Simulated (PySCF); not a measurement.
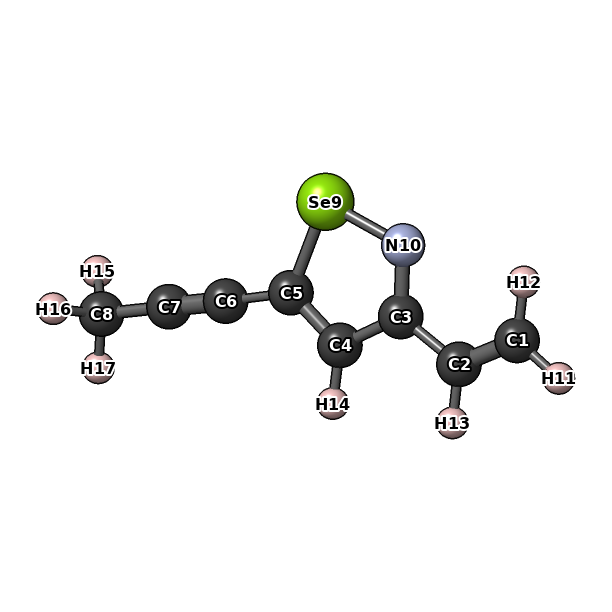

The thickness of each stick grows with its Mayer bond order. Computed geometry: PBE0-D3(BJ)/def2-SVP optimisation. No frequency run is at hand to confirm it as a minimum. Computed with PBE0/pcSseg-1 in dichloromethane (IEF-PCM) (PySCF 2.14.0).

### Which bond between heavy atoms has the lowest Mayer bond order?

C5–C6, 0.88, at 1.410 Å.

List the Mayer bond orders of C1–C2, C2–C3, C3–C4, C3–N10, C4–C5, C5–C6, C5–Se9, C6–C7, C7–C8, Se9–N10 (bonds between heavy atoms, one of each equivalent set).

```
   bond  Mayer order  length (Å)
  C1–C2         1.93       1.336
  C2–C3         1.04       1.470
  C3–C4         1.16       1.434
 C3–N10         1.51       1.317
  C4–C5         1.49       1.375
  C5–C6         0.88       1.410
 C5–Se9         1.22       1.872
  C6–C7         2.14       1.216
  C7–C8         1.27       1.450
Se9–N10         1.16       1.790
```

The PBE0/pcSseg-1 NMR shielding run behind this (17 atoms in its input) needed 64 s on one thread (processor not recorded).
